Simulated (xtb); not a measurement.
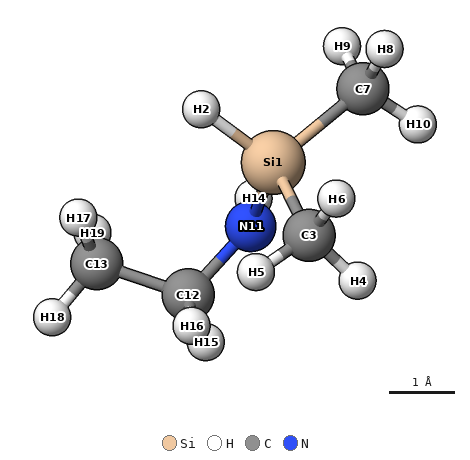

Fig. 1: The structure as given in the input (ball-and-stick view, seen at a tilt; atoms are numbered from 1 in the order of the input).

# Frequency calculation, with input and output: C4H13NSi (part 1 of 2)

C4H13NSi (SiHMe2(NHEt)), computed with GFN2-xTB (xtb 6.7.1).

The geometry was optimised with GFN2-xTB.

What the program printed
```
* xtb version 6.7.1
   ID    Z sym.   atoms
    1   14 si     1
    2    1 h      2, 4-6, 8-10, 14-19
    3    6 c      3, 7, 12, 13
    4    7 n      11

           -------------------------------------------------
          |                Calculation Setup                |
           -------------------------------------------------

          program call               : xtb --hess -I xcontrol --gfn 2 -- coord
          coordinate file            : coord
          omp threads                :                     1

           -------------------------------------------------
          |                 G F N 2 - x T B                 |
           -------------------------------------------------

      * Hamiltonian:
        H0-scaling (s, p, d)           1.850000    2.230000    2.230000
        zeta-weighting                 0.500000
      * Dispersion:
        s8                             2.700000
        a1                             0.520000
        a2                             5.000000
        s9                             5.000000
      * Repulsion:
        kExp                           1.500000    1.000000
        rExp                           1.000000
      * Coulomb:
        alpha                          2.000000
        third order                    shell-resolved
        anisotropic                    true
        a3                             3.000000
        a5                             4.000000
        cn-shift                       1.200000
        cn-exp                         4.000000
        max-rad                        5.000000

          ...................................................
          :                      SETUP                      :
          :.................................................:
          :  # basis functions                  43          :
          :  # atomic orbitals                  42          :
          :  # shells                           26          :
          :  # electrons                        38          :
          :  max. iterations                   250          :
          :  Hamiltonian                  GFN2-xTB          :
          :  restarted?                      false          :
          :  GBSA solvation                  false          :
          :  PC potential                    false          :
          :  electronic temp.          300.0000000     K    :
          :  accuracy                    1.0000000          :
          :  -> integral cutoff          0.2500000E+02      :
          :  -> integral neglect         0.1000000E-07      :
          :  -> SCF convergence          0.1000000E-05 Eh   :
          :  -> wf. convergence          0.1000000E-03 e    :
          :  Broyden damping             0.4000000          :
          :  net charge                          0          :
          :  unpaired electrons                  0          :
          ...................................................

 iter      E             dE          RMSdq      gap      omega  full diag
   1    -20.0610555 -0.200611E+02  0.488E+00    6.31       0.0  T
   2    -20.1278306 -0.667752E-01  0.272E+00    5.79       1.0  T
   3    -20.1234820  0.434863E-02  0.208E+00    6.59       1.0  T
   4    -20.1348694 -0.113874E-01  0.735E-01    6.07       1.0  T
   5    -20.1355003 -0.630898E-03  0.355E-01    6.21       1.0  T
   6    -20.1357974 -0.297100E-03  0.976E-02    6.14       1.0  T
   7    -20.1358058 -0.834490E-05  0.385E-02    6.16       1.0  T
   8    -20.1358086 -0.278094E-05  0.180E-02    6.15       1.3  T
   9    -20.1358082  0.379668E-06  0.115E-02    6.15       2.0  T
  10    -20.1358088 -0.586558E-06  0.317E-03    6.15       7.2  T
  11    -20.1358088 -0.291592E-07  0.959E-04    6.15      23.9  T
  12    -20.1358088 -0.256698E-09  0.265E-04    6.15      86.5  T

   *** convergence criteria satisfied after 12 iterations ***

         #    Occupation            Energy/Eh            Energy/eV
      -------------------------------------------------------------
         1        2.0000           -0.7227063             -19.6658
       ...           ...                  ...                  ...
        13        2.0000           -0.4523542             -12.3092
        14        2.0000           -0.4508398             -12.2680
        15        2.0000           -0.4446705             -12.1001
        16        2.0000           -0.4223720             -11.4933
        17        2.0000           -0.3994828             -10.8705
        18        2.0000           -0.3872479             -10.5376
        19        2.0000           -0.3628368              -9.8733 (HOMO)
        20                         -0.1367646              -3.7216 (LUMO)
        21                         -0.1303734              -3.5476
        22                         -0.1110222              -3.0211
        23                         -0.0176335              -0.4798
        24                         -0.0016231              -0.0442
       ...                                ...                  ...
        42                          0.7006442              19.0655
      -------------------------------------------------------------
                  HL-Gap            0.2260721 Eh            6.1517 eV
             Fermi-level           -0.2498007 Eh           -6.7974 eV

 SCC (total)                   0 d,  0 h,  0 min,  0.025 sec
 SCC setup                      ...        0 min,  0.000 sec (  0.633%)
 Dispersion                     ...        0 min,  0.000 sec (  0.787%)
 classical contributions        ...        0 min,  0.000 sec (  0.303%)
 integral evaluation            ...        0 min,  0.003 sec ( 12.727%)
 iterations                     ...        0 min,  0.013 sec ( 50.044%)
 molecular gradient             ...        0 min,  0.009 sec ( 34.358%)
 printout                       ...        0 min,  0.000 sec (  1.070%)

         :::::::::::::::::::::::::::::::::::::::::::::::::::::
         ::                     SUMMARY                     ::
         :::::::::::::::::::::::::::::::::::::::::::::::::::::
         :: total energy             -19.853900621548 Eh    ::
         :: gradient norm              0.000149902676 Eh/a0 ::
         :: HOMO-LUMO gap              6.151736242731 eV    ::
         ::.................................................::
         :: SCC energy               -20.135755980274 Eh    ::
         :: -> isotropic ES            0.027538067685 Eh    ::
         :: -> anisotropic ES          0.008972031083 Eh    ::
         :: -> anisotropic XC          0.008932221453 Eh    ::
         :: -> dispersion             -0.011648192979 Eh    ::
         :: repulsion energy           0.281855358727 Eh    ::
         :: add. restraining           0.000000000000 Eh    ::
         :: total charge               0.000000000000 e     ::
         :::::::::::::::::::::::::::::::::::::::::::::::::::::

           -------------------------------------------------
          |                Numerical Hessian                |
           -------------------------------------------------
step length          :   0.00500
SCC accuracy         :   0.30000
Hessian scale factor :   1.00000
frozen atoms in %    :   0.00000    0
RMS gradient         :   0.00015
estimated CPU  time      0.04 min

writing file <hessian>.

 projected vibrational frequencies (cm⁻¹)
eigval :       -0.00    -0.00     0.00     0.00     0.00     0.00
eigval :       42.24    86.19   105.10   111.62   149.25   171.62
eigval :      216.75   226.17   325.62   407.74   536.15   646.92
eigval :      657.86   681.80   761.90   767.13   801.21   833.12
eigval :      839.56   849.01   879.71   979.91  1068.92  1100.81
eigval :     1168.39  1247.90  1327.06  1375.65  1377.20  1382.13
eigval :     1401.49  1483.99  1490.77  1492.20  1496.84  1499.73
eigval :     1501.52  1504.88  2086.01  2911.33  2989.95  3026.83
eigval :     3037.85  3038.59  3041.26  3044.03  3045.93  3048.19
eigval :     3049.37  3059.24  3429.01
           -------------------------------------------------
          |                Property Printout                |
           -------------------------------------------------

    * Orbital Energies and Occupations

         #    Occupation            Energy/Eh            Energy/eV
      -------------------------------------------------------------
         1        2.0000           -0.7227071             -19.6659
       ...           ...                  ...                  ...
         7        2.0000           -0.5164410             -14.0531
         8        2.0000           -0.4933179             -13.4239
         9        2.0000           -0.4876172             -13.2687
        10        2.0000           -0.4631022             -12.6017
        11        2.0000           -0.4590373             -12.4910
        12        2.0000           -0.4579690             -12.4620
        13        2.0000           -0.4523543             -12.3092
        14        2.0000           -0.4508397             -12.2680
        15        2.0000           -0.4446711             -12.1001
        16        2.0000           -0.4223727             -11.4933
        17        2.0000           -0.3994837             -10.8705
        18        2.0000           -0.3872483             -10.5376
        19        2.0000           -0.3628376              -9.8733 (HOMO)
        20                         -0.1367658              -3.7216 (LUMO)
        21                         -0.1303744              -3.5477
        22                         -0.1110230              -3.0211
        23                         -0.0176342              -0.4799
        24                         -0.0016237              -0.0442
        25                          0.0701296               1.9083
        26                          0.1262138               3.4345
        27                          0.1367203               3.7203
        28                          0.1587938               4.3210
        29                          0.1826684               4.9707
        30                          0.1892068               5.1486
       ...                                ...                  ...
        42                          0.7006434              19.0655
      -------------------------------------------------------------
                  HL-Gap            0.2260718 Eh            6.1517 eV
             Fermi-level           -0.2498017 Eh           -6.7974 eV

     #   Z          covCN         q      C6AA      α(0)
     1  14 si       3.513     0.482   100.555    19.377
     2   1 h        0.913    -0.088     5.153     3.551
     3   6 c        3.650    -0.200    24.826     7.157
     4   1 h        0.925     0.033     2.545     2.495
     5   1 h        0.925     0.016     2.795     2.614
     6   1 h        0.925     0.021     2.717     2.578
     7   6 c        3.651    -0.205    24.916     7.170
     8   1 h        0.925     0.012     2.857     2.643
     9   1 h        0.925     0.013     2.841     2.636
    10   1 h        0.925     0.028     2.621     2.532
    11   7 n        2.590    -0.324    28.355     7.908
    12   6 c        3.760     0.014    20.386     6.437
    13   6 c        3.751    -0.115    22.766     6.805
    14   1 h        0.861     0.144     1.444     1.883
    15   1 h        0.924     0.029     2.606     2.524
    16   1 h        0.924     0.029     2.602     2.522
    17   1 h        0.925     0.037     2.484     2.465
    18   1 h        0.925     0.039     2.466     2.456
    19   1 h        0.925     0.036     2.503     2.474

 Mol. C6AA /au·bohr⁶  :       3091.922223
 Mol. C8AA /au·bohr⁸  :      81306.669411
 Mol. α(0) /au        :         88.225214

Wiberg/Mayer (AO) data.
largest (>0.10) Wiberg bond orders for each atom

 ---------------------------------------------------------------------------
     #   Z sym  total        # sym  WBO       # sym  WBO       # sym  WBO
 ---------------------------------------------------------------------------
     1  14 si   3.786 --    11 n    1.127     3 c    0.890     7 c    0.874
                             2 h    0.874
     2   1 h    0.992 --     1 si   0.874
     3   6 c    3.978 --     5 h    0.995     6 h    0.995     4 h    0.987
                             1 si   0.890
     4   1 h    0.999 --     3 c    0.987
     5   1 h    1.000 --     3 c    0.995
     6   1 h    1.000 --     3 c    0.995
     7   6 c    3.975 --     8 h    1.001     9 h    0.998    10 h    0.991
                             1 si   0.874
     8   1 h    1.000 --     7 c    1.001
     9   1 h    1.000 --     7 c    0.998
    10   1 h    0.999 --     7 c    0.991
    11   7 n    3.266 --     1 si   1.127    12 c    1.033    14 h    0.962
    12   6 c    3.985 --    11 n    1.033    13 c    1.008    16 h    0.982
                            15 h    0.972
    13   6 c    3.997 --    12 c    1.008    17 h    0.989    19 h    0.988
                            18 h    0.986
    14   1 h    0.979 --    11 n    0.962
    15   1 h    0.999 --    12 c    0.972
    16   1 h    0.999 --    12 c    0.982
    17   1 h    0.999 --    13 c    0.989
    18   1 h    0.998 --    13 c    0.986
    19   1 h    0.999 --    13 c    0.988
 ---------------------------------------------------------------------------

Topologies differ in total number of bonds
Writing topology from bond orders to xtbtopo.mol
```

Timing: the xtb run behind this (19 atoms in its input) took 2.5 s on one thread of Intel Xeon at 2.5 GHz (Skylake/Cascade Lake). Launch command: `xtb --hess -I xcontrol --gfn 2 -- coord > run.log 2> xtb.err`. The host was shared with other jobs.
